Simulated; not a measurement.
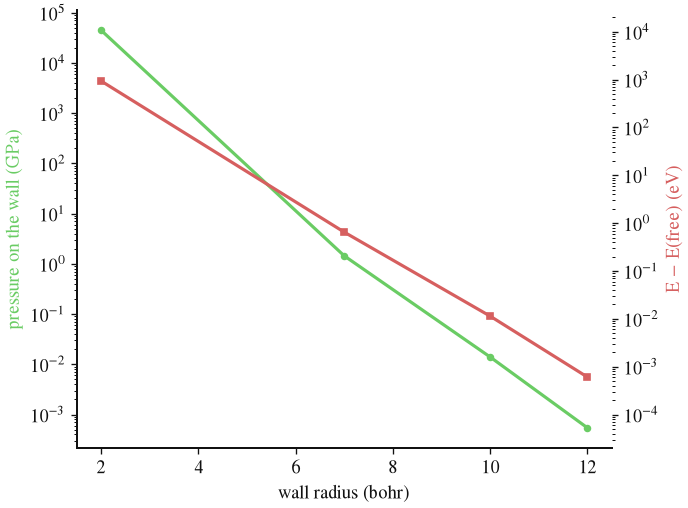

System: the Th⁺ ion, configuration [Rn] 6d1 7s2. It is put inside a hard spherical wall of varying radius. Computed with the in-house radial solver: scalar-relativistic Kohn-Sham, PBE, spin-unpolarised, spherical densities, finite nucleus. The plot shows the pressure on the wall (left axis) and the energy above the free species (right axis).

Read the pressure and the energy cost of confinement.

Answer. The pressure grows from 0.00054 GPa at 12 bohr through 0.014 GPa at 10 bohr to 45000 GPa at 2 bohr, and the energy above the free species from 0.000606 eV through 0.0114 eV to 939.4 eV. The pressure is −dE/dV with V = 4πR³/3.

Cost: 7 timed runs behind this took 0.17 to 0.19 s of wall time each (median 0.19 s), on one thread (processor not recorded).
